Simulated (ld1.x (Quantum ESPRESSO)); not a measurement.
# A TM potential for beryllium, from input to tests

Aim: build the potential from the settings below, then test how well it stands in for the atom: other configurations, scattering, ghost states and the plane-wave cutoff that it needs.

Program: ld1.x (Quantum ESPRESSO) 7.5. Reference atom: PBE, scalar-relativistic, spherical and spin-unpolarised. All values are calculated.

### 1 The atom and the settings

The settings as typed:

- element: beryllium (Be, Z = 4)
- type: norm-conserving Troullier–Martins (Kleinman–Bylander form)
- frozen core: none
- valence charge: 4
- reference configuration: 1s2 2s2 2p0
- partial waves: 1s (bound): rc 0.30 bohr; 2p (bound, empty): rc 4.20 bohr; 3d channel at 0.2 Ry: rc 4.50 bohr
- occupied shells without a wave: 2s
- local potential: all-electron potential smoothed inside 3.95 bohr (lloc = -1)
- core correction: not asked for

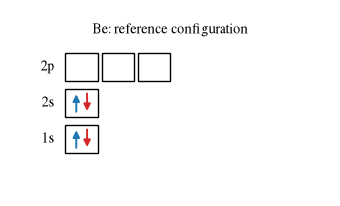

The outer shells as boxes. The arrows follow Hund's rule for the drawing; the calculation itself is spin-unpolarised.

The nodes and maxima of the atom's own shells, from an earlier all-electron run, set the scale for the radii.

All-electron outer shells of the reference configuration (PBE, scalar-relativistic, ld1.x):

```tsv
shell	level (eV)	outermost node (bohr)	outermost maximum (bohr)
1s	-106.21	–	0.27
2s	-5.61	0.59	2.04
2p	-2.02	–	2.28
```

### 2 The generation run

File Be.in:

```
 &input
   title='Be', zed=4., rel=1, dft='PBE', iswitch=3,
   config='[He] 2s2 2p0 3d-2',
   nld=3, rlderiv=4.90, eminld=-10.0, emaxld=5.0, deld=0.04
 /
 &inputp
   pseudotype=2, tm=.true., lloc=-1, rcloc=3.95,
   nlcc=.false.,
   file_pseudopw='Be.UPF', file_wfcaegen='ae.wfc', file_wfcncgen='nc.wfc', file_beta='beta', file_chi='chi'
 /
3
1S  1  0   2.00   0.00  0.30  0.30  0.0
2P  2  1   0.00   0.00  4.20  4.20  0.0
3D  3  2  -2.00   0.20  4.50  4.50  0.0
 &test
   configts(1)='1s2 2s2 2p0'
 /
```

Command:

```sh
$ ld1.x < Be.in > Be.out
```

Output in Be.out (without the banner and most projector matrices):

```text
     Program LD1 v.7.5
     --------------------------- All-electron run ----------------------------

     Be
     scalar relativistic calculation

     atomic number is  4.00
     dft =PBE   lsd =0 sic =0 latt =0  beta=0.20 tr2=1.0E-14
     Exchange-correlation= PBE
                           (   1   4   3   4   0   0   0)
     mesh =1041 r(mesh) = 100.85720 a.u. xmin = -7.00 dx = 0.01250
     1 Ry =  13.60569312 eV, c = 137.03599908

     n l     nl                  e(Ry)          e(Ha)          e(eV)
     1 0     1S 1( 2.00)        -7.8065        -3.9033      -106.2130
     2 0     2S 1( 2.00)        -0.4123        -0.2062        -5.6098
     2 1     2P 1( 0.00)        -0.1484        -0.0742        -2.0185

     final scf error:  5.8E-15 reached in  21 iterations

     Etot =     -29.265949 Ry,     -14.632974 Ha,    -398.183518 eV

     Ekin =      29.133169 Ry,      14.566584 Ha,     396.376955 eV
     Encl =     -67.300390 Ry,     -33.650195 Ha,    -915.668457 eV
     Eh   =      14.340977 Ry,       7.170488 Ha,     195.118930 eV
     Exc  =      -5.439704 Ry,      -2.719852 Ha,     -74.010946 eV

     normalization and overlap integrals

     s(1S/1S) =  1.000000  <r> =   0.4208  <r2> =    0.2416  r(max) =   0.2661
     s(2S/2S) =  1.000000  <r> =   2.6034  <r2> =    8.1460  r(max) =   2.0415
     s(2P/2P) =  1.000000  <r> =   3.2186  <r2> =   13.2412  r(max) =   2.2846

     ------------------------ End of All-electron run ------------------------

     --------------------- Generating NC pseudopotential ---------------------

      Generating local potential from pseudized AE potential:
      Matching radius rcloc =   3.9500

      Local pseudo, rcloc= 3.911 Estimated cut-off energy=     1.60 Ry

      Wfc   1S  rcut= 0.298  Using Troullier-Martins method

      Wfc   2P  rcut= 4.215  Using Troullier-Martins method

      Wfc   3D  rcut= 4.544  Using Troullier-Martins method

       Warning: n=1, l=0 expected 0 nodes, found 1
       Setting wfc to zero for this iteration
       (This warning will only be printed once per wavefunction)

     ------------------- End of pseudopotential generation -------------------

     [... the all-electron block is printed once more ...]


     Computing logarithmic derivative in   4.92821
     Computing logarithmic derivative in   4.92821
     Computing the partial wave expansion
     R is outside the sphere for l=    0 j= 0.00
     R is outside the sphere for l=    1 j= 0.00
     R is outside the sphere for l=    2 j= 0.00

     ---------------------- Testing the pseudopotential ----------------------

     Be
     scalar relativistic calculation

     atomic number is  4.00   valence charge is  4.00
     dft =PBE   lsd =0 sic =0 latt =0  beta=0.20 tr2=1.0E-14
     mesh =1041 r(mesh) = 100.85720 xmin = -7.00 dx = 0.01250

     n l     nl             e AE (Ry)        e PS (Ry)    De AE-PS (Ry)
     1 0     1S   1( 2.00)       -7.80651       -7.80729        0.00078
     2 0     2S   1( 2.00)       -0.41231       -0.24793       -0.16438  !
     2 1     2P   1( 0.00)       -0.14836       -0.14836        0.00000

     eps = 6.5E-15  iter = 17

     Etot =     -29.265949 Ry,     -14.632974 Ha,    -398.183518 eV
     Etotps =   -27.646785 Ry,     -13.823393 Ha,    -376.153675 eV

     Ekin =      26.969482 Ry,      13.484741 Ha,     366.938499 eV
     Encl =     -23.355133 Ry,     -11.677567 Ha,    -317.762777 eV
     Ehrt =      12.974455 Ry,       6.487228 Ha,     176.526458 eV
     Ecxc =      -5.159001 Ry,      -2.579500 Ha,     -70.191778 eV
     Epseu=     -39.076589 Ry,     -19.538294 Ha,    -531.664077 eV

     ---------------------- End of pseudopotential test ----------------------
```

It took 1.1 s on 1 thread of Neoverse-V1, shared host. This counts the later configuration tests of the new file too.

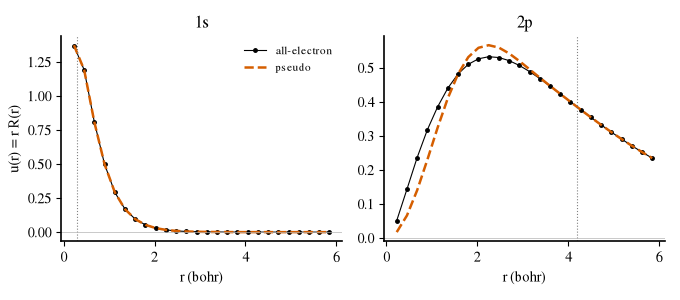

All-electron and pseudo partial waves (1s, 2p), with the matching radii dotted. The curves join 26 sampled radii.

### 3 Testing the new file in other configurations

File Be.test.in:

```
 &input
   title='Be', zed=4., rel=1, dft='PBE', iswitch=2,
   config='[He] 2s2 2p0 3d-2'
 /
 &test
   file_pseudo='Be.UPF', nconf=8,
   configts(1)='1s2 2s2 2p0',
   configts(2)='1s2 2s1 2p0',
   configts(3)='1s2 2s0 2p0',
   configts(4)='1s2 2s1.5 2p0',
   configts(5)='1s2 2s0 2p1',
   configts(6)='1s2 2s0 2p2',
   configts(7)='1s1 2s2 2p0',
   configts(8)='1s2 2s1 2p1'
 /
```

Command:

```sh
$ ld1.x < Be.test.in > Be.test.out
```

Be.test.out, the pseudopotential blocks, each with the warnings that came before it:

```text
     Warning: n=1, l=0 expected 0 nodes, found 1
     ---------------------- Testing the pseudopotential ----------------------

     Be
     scalar relativistic calculation

     atomic number is  4.00   valence charge is  4.00
     dft =PBE   lsd =0 sic =0 latt =0  beta=0.20 tr2=1.0E-14
     mesh =1041 r(mesh) = 100.85720 xmin = -7.00 dx = 0.01250

     n l     nl             e AE (Ry)        e PS (Ry)    De AE-PS (Ry)
     1 0     1S   1( 2.00)       -7.80651       -7.80729        0.00078
     2 0     2S   1( 2.00)       -0.41231       -0.24793       -0.16438  !
     2 1     2P   1( 0.00)       -0.14836       -0.14836        0.00000

     eps = 7.4E-15  iter = 17

     Etot =     -29.265949 Ry,     -14.632974 Ha,    -398.183519 eV
     Etotps =   -27.646785 Ry,     -13.823393 Ha,    -376.153675 eV

     Ekin =      26.969482 Ry,      13.484741 Ha,     366.938499 eV
     Encl =     -23.355133 Ry,     -11.677567 Ha,    -317.762777 eV
     Ehrt =      12.974455 Ry,       6.487228 Ha,     176.526459 eV
     Ecxc =      -5.159001 Ry,      -2.579500 Ha,     -70.191778 eV
     Epseu=     -39.076589 Ry,     -19.538294 Ha,    -531.664077 eV

     ---------------------- End of pseudopotential test ----------------------

     Warning: n=2, l=1 expected 0 nodes, found 1
     ---------------------- Testing the pseudopotential ----------------------

     Be
     scalar relativistic calculation

     atomic number is  4.00   valence charge is  4.00
     dft =PBE   lsd =0 sic =0 latt =0  beta=0.20 tr2=1.0E-14
     mesh =1041 r(mesh) = 100.85720 xmin = -7.00 dx = 0.01250

     n l     nl             e AE (Ry)        e PS (Ry)    De AE-PS (Ry)
     1 0     1S   1( 2.00)       -8.65727       -8.43876       -0.21851  !
     2 0     2S   1( 1.00)       -1.00697       -0.70376       -0.30321  !
     2 1     2P   1( 0.00)       -0.71855       -0.62220       -0.09635  !

     eps = 1.4E-15  iter = 14

     Etot =     -28.563987 Ry,     -14.281994 Ha,    -388.632847 eV
     Etotps =   -27.177936 Ry,     -13.588968 Ha,    -369.774662 eV
     dEtot_ae =       0.701961 Ry
     dEtot_ps =       0.468849 Ry,   Delta E=       0.233113 Ry

     Ekin =      26.733138 Ry,      13.366569 Ha,     363.722877 eV
     Encl =     -21.008081 Ry,     -10.504040 Ha,    -285.829503 eV
     Ehrt =      10.937986 Ry,       5.468993 Ha,     148.818878 eV
     Ecxc =      -4.827569 Ry,      -2.413784 Ha,     -65.682422 eV
     Epseu=     -39.013411 Ry,     -19.506705 Ha,    -530.804492 eV

     ---------------------- End of pseudopotential test ----------------------

     ---------------------- Testing the pseudopotential ----------------------

     Be
     scalar relativistic calculation

     atomic number is  4.00   valence charge is  4.00
     dft =PBE   lsd =0 sic =0 latt =0  beta=0.20 tr2=1.0E-14
     mesh =1041 r(mesh) = 100.85720 xmin = -7.00 dx = 0.01250

     n l     nl             e AE (Ry)        e PS (Ry)    De AE-PS (Ry)
     1 0     1S   1( 2.00)       -9.72259       -9.24592       -0.47667  !
     2 0     2S   1( 0.00)       -1.53571       -1.05043       -0.48528  !
     2 1     2P   1( 0.00)       -1.27415       -1.01930       -0.25485  !

     eps = 7.2E-15  iter =  7

     Etot =     -27.244797 Ry,     -13.622399 Ha,    -370.684352 eV
     Etotps =   -26.239100 Ry,     -13.119550 Ha,    -357.001138 eV
     dEtot_ae =       2.021151 Ry
     dEtot_ps =       1.407686 Ry,   Delta E=       0.613466 Ry

     Ekin =      26.216180 Ry,      13.108090 Ha,     356.689296 eV
     Encl =     -18.062759 Ry,      -9.031379 Ha,    -245.756354 eV
     Ehrt =       9.001320 Ry,       4.500660 Ha,     122.469193 eV
     Ecxc =      -4.514495 Ry,      -2.257247 Ha,     -61.422830 eV
     Epseu=     -38.879345 Ry,     -19.439673 Ha,    -528.980442 eV

     ---------------------- End of pseudopotential test ----------------------

     ---------------------- Testing the pseudopotential ----------------------

     Be
     scalar relativistic calculation

     atomic number is  4.00   valence charge is  4.00
     dft =PBE   lsd =0 sic =0 latt =0  beta=0.20 tr2=1.0E-14
     mesh =1041 r(mesh) = 100.85720 xmin = -7.00 dx = 0.01250

     n l     nl             e AE (Ry)        e PS (Ry)    De AE-PS (Ry)
     1 0     1S   1( 2.00)       -8.20191       -8.09740       -0.10451  !
     2 0     2S   1( 1.50)       -0.69809       -0.46531       -0.23278  !
     2 1     2P   1( 0.00)       -0.41669       -0.37211       -0.04458  !

     eps = 2.6E-16  iter = 16

     Etot =     -28.989532 Ry,     -14.494766 Ha,    -394.422676 eV
     Etotps =   -27.469569 Ry,     -13.734784 Ha,    -373.742523 eV
     dEtot_ae =       0.276417 Ry
     dEtot_ps =       0.177216 Ry,   Delta E=       0.099200 Ry

     Ekin =      26.886297 Ry,      13.443149 Ha,     365.806709 eV
     Encl =     -22.269665 Ry,     -11.134833 Ha,    -302.994232 eV
     Ehrt =      11.968156 Ry,       5.984078 Ha,     162.835057 eV
     Ecxc =      -5.000025 Ry,      -2.500012 Ha,     -68.028803 eV
     Epseu=     -39.054332 Ry,     -19.527166 Ha,    -531.361253 eV

     ---------------------- End of pseudopotential test ----------------------

     ---------------------- Testing the pseudopotential ----------------------

     Be
     scalar relativistic calculation

     atomic number is  4.00   valence charge is  4.00
     dft =PBE   lsd =0 sic =0 latt =0  beta=0.20 tr2=1.0E-14
     mesh =1041 r(mesh) = 100.85720 xmin = -7.00 dx = 0.01250

     n l     nl             e AE (Ry)        e PS (Ry)    De AE-PS (Ry)
     1 0     1S   1( 2.00)       -8.69537       -8.35816       -0.33721  !
     2 0     2S   1( 0.00)       -1.01051       -0.67395       -0.33656  !
     2 1     2P   1( 1.00)       -0.72432       -0.59246       -0.13186  !

     eps = 2.0E-16  iter = 12

     Etot =     -28.276661 Ry,     -14.138331 Ha,    -384.723579 eV
     Etotps =   -27.096434 Ry,     -13.548217 Ha,    -368.665768 eV
     dEtot_ae =       0.989287 Ry
     dEtot_ps =       0.550351 Ry,   Delta E=       0.438936 Ry

     Ekin =      27.006316 Ry,      13.503158 Ha,     367.439650 eV
     Encl =     -21.291819 Ry,     -10.645910 Ha,    -289.689961 eV
     Ehrt =      11.130862 Ry,       5.565431 Ha,     151.443091 eV
     Ecxc =      -4.843887 Ry,      -2.421944 Ha,     -65.904443 eV
     Epseu=     -39.097906 Ry,     -19.548953 Ha,    -531.954105 eV

     ---------------------- End of pseudopotential test ----------------------

     ---------------------- Testing the pseudopotential ----------------------

     Be
     scalar relativistic calculation

     atomic number is  4.00   valence charge is  4.00
     dft =PBE   lsd =0 sic =0 latt =0  beta=0.20 tr2=1.0E-14
     mesh =1041 r(mesh) = 100.85720 xmin = -7.00 dx = 0.01250

     n l     nl             e AE (Ry)        e PS (Ry)    De AE-PS (Ry)
     1 0     1S   1( 2.00)       -8.00017       -7.74450       -0.25567  !
     2 0     2S   1( 0.00)       -0.48384       -0.23831       -0.24552  !
     2 1     2P   1( 2.00)       -0.21601       -0.13894       -0.07707  !

     eps = 6.5E-17  iter = 14

     Etot =     -28.732990 Ry,     -14.366495 Ha,    -390.932239 eV
     Etotps =   -27.447556 Ry,     -13.723778 Ha,    -373.443025 eV
     dEtot_ae =       0.532959 Ry
     dEtot_ps =       0.199229 Ry,   Delta E=       0.333730 Ry

     Ekin =      27.343902 Ry,      13.671951 Ha,     372.032745 eV
     Encl =     -23.578296 Ry,     -11.789148 Ha,    -320.799063 eV
     Ehrt =      13.112490 Ry,       6.556245 Ha,     178.404519 eV
     Ecxc =      -5.146024 Ry,      -2.573012 Ha,     -70.015228 eV
     Epseu=     -39.179628 Ry,     -19.589814 Ha,    -533.065998 eV

     ---------------------- End of pseudopotential test ----------------------

     Warning: n=2, l=0 expected 1 nodes, found 2
     ---------------------- Testing the pseudopotential ----------------------

     Be
     scalar relativistic calculation

     atomic number is  4.00   valence charge is  4.00
     dft =PBE   lsd =0 sic =0 latt =0  beta=0.20 tr2=1.0E-14
     mesh =1041 r(mesh) = 100.85720 xmin = -7.00 dx = 0.01250

     n l     nl             e AE (Ry)        e PS (Ry)    De AE-PS (Ry)
     1 0     1S   1( 1.00)      -11.12149      -11.26128        0.13979  !
     2 0     2S   1( 2.00)       -1.32596       -0.92572       -0.40025  !
     2 1     2P   1( 0.00)       -1.03401       -0.90455       -0.12946  !

     eps = 4.1E-15  iter = 20

     Etot =     -19.837384 Ry,      -9.918692 Ha,    -269.901353 eV
     Etotps =   -18.138201 Ry,      -9.069101 Ha,    -246.782802 eV
     dEtot_ae =       9.428565 Ry
     dEtot_ps =       9.508584 Ry,   Delta E=      -0.080019 Ry

     Ekin =      16.111940 Ry,       8.055970 Ha,     219.214107 eV
     Encl =     -16.026030 Ry,      -8.013015 Ha,    -218.045247 eV
     Ehrt =       5.804414 Ry,       2.902207 Ha,      78.973071 eV
     Ecxc =      -2.850046 Ry,      -1.425023 Ha,     -38.776847 eV
     Epseu=     -21.178479 Ry,     -10.589239 Ha,    -288.147886 eV

     ---------------------- End of pseudopotential test ----------------------

     ---------------------- Testing the pseudopotential ----------------------

     Be
     scalar relativistic calculation

     atomic number is  4.00   valence charge is  4.00
     dft =PBE   lsd =0 sic =0 latt =0  beta=0.20 tr2=1.0E-14
     mesh =1041 r(mesh) = 100.85720 xmin = -7.00 dx = 0.01250

     n l     nl             e AE (Ry)        e PS (Ry)    De AE-PS (Ry)
     1 0     1S   1( 2.00)       -7.91087       -7.77303       -0.13784  !
     2 0     2S   1( 1.00)       -0.45311       -0.24236       -0.21075  !
     2 1     2P   1( 1.00)       -0.18631       -0.14268       -0.04363  !

     eps = 3.7E-15  iter = 21

     Etot =     -29.000445 Ry,     -14.500222 Ha,    -394.571149 eV
     Etotps =   -27.547116 Ry,     -13.773558 Ha,    -374.797612 eV
     dEtot_ae =       0.265504 Ry
     dEtot_ps =       0.099669 Ry,   Delta E=       0.165835 Ry

     Ekin =      27.160657 Ry,      13.580328 Ha,     369.539563 eV
     Encl =     -23.476940 Ry,     -11.738470 Ha,    -319.420044 eV
     Ehrt =      13.050969 Ry,       6.525484 Ha,     177.567472 eV
     Ecxc =      -5.152462 Ry,      -2.576231 Ha,     -70.102813 eV
     Epseu=     -39.129340 Ry,     -19.564670 Ha,    -532.381791 eV

     ---------------------- End of pseudopotential test ----------------------
```

Energies count from the reference configuration 1s2 2s2 2p0; the error is all-electron less pseudo. A star marks tests that logged a warning.

| valence configuration | charge | ΔE all-electron (eV) | error AE − PS (meV) |
| --- | --- | --- | --- |
| 1s2 2s1 2p0 * | +1 | 9.551 | +3172 |
| 1s2 2s0 2p0 | +2 | 27.499 | +8347 |
| 1s2 2s1.5 2p0 | +0.5 | 3.761 | +1350 |
| 1s2 2s0 2p1 | +1 | 13.460 | +5972 |
| 1s2 2s0 2p2 | 0 | 7.251 | +4541 |
| 1s1 2s2 2p0 * | +1 | 128.282 | -1089 |
| 1s2 2s1 2p1 | 0 | 3.612 | +2256 |

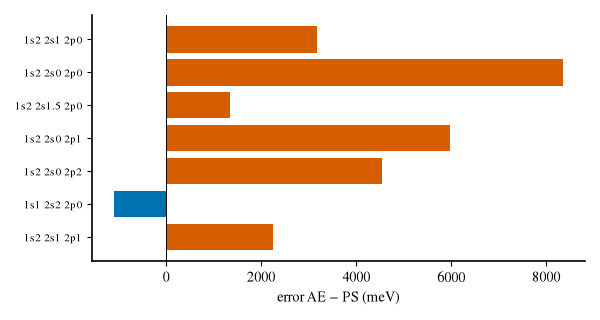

Error of the potential in each test configuration.

### 4 Logarithmic derivatives

Taken from the files of the generation run. The phase is arctan(r·u′/u) with u = r·R, unwrapped, with energies in Ry. A pole is an energy at which the radial function vanishes at the test radius. The pseudo phase is shifted by a multiple of π to meet the all-electron one at the reference energy. Levels narrower than the energy grid can be missing from the poles. The last column is the largest difference on the grid between −1 and +1 Ry.

```tsv
channel	radius (bohr)	reference (Ry)	poles AE	poles PS	window around the reference with phases within 0.05 rad (Ry)	largest difference near zero (rad)
s	4.93	-7.81	-0.35, 1.17, 3.60	-0.11, 1.52, 4.14	below -0.6	2.211
p	4.93	-0.15	-0.04, 1.26, 3.41	-0.04, 1.43, 4.11	below 0.3	0.341
d	4.93	0.20	0.82, 2.60	0.83, 2.74	below 1.4	0.002
```

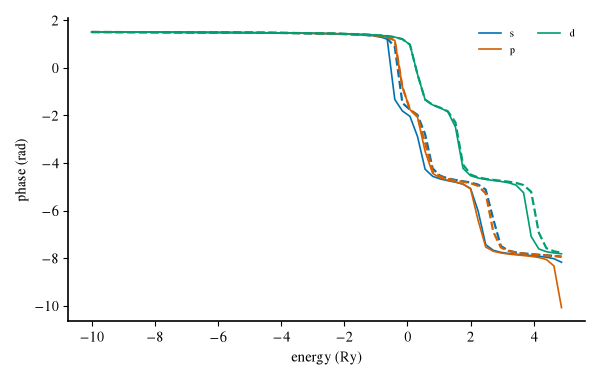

All-electron (solid) and pseudo (dashed) phases against energy.

### 5 Cutoff and ghost test in a Bessel basis

This step uses the generator's waves and projectors in a separate script. Basis: spherical Bessel functions vanishing at 20 bohr, q² up to the cutoff; potential fixed at the reference.

Even at 400 Ry an occupied level stays 74 mRy from its reference, so no cutoffs are read. The ghost test is not conclusive.

### 6 Outcome

```
                                                quantity                       value
                                                 cutoffs              not determined
                                            bound ghosts              not determined
                       largest miss of a reference level               2237 meV (2s)
                            largest test error (AE − PS)  +8347 meV, for 1s2 2s0 2p0
largest phase difference near zero energy, channels read                   2.211 rad
```

What this shows: Already in the reference configuration the 2s level is off by 2237 meV; it has no partial wave or projector of its own. By total energies transferability is poor: the largest error is 8347 meV on 27.5 eV, for 1s2 2s0 2p0. Even at 400 Ry an occupied level stays 74 mRy from its reference, so no cutoffs are read. Ghosts could not be judged. Of the channels read, s scatters worst near zero energy, by up to 2.21 rad. These are tests on the free atom; a crystal test is still owed.
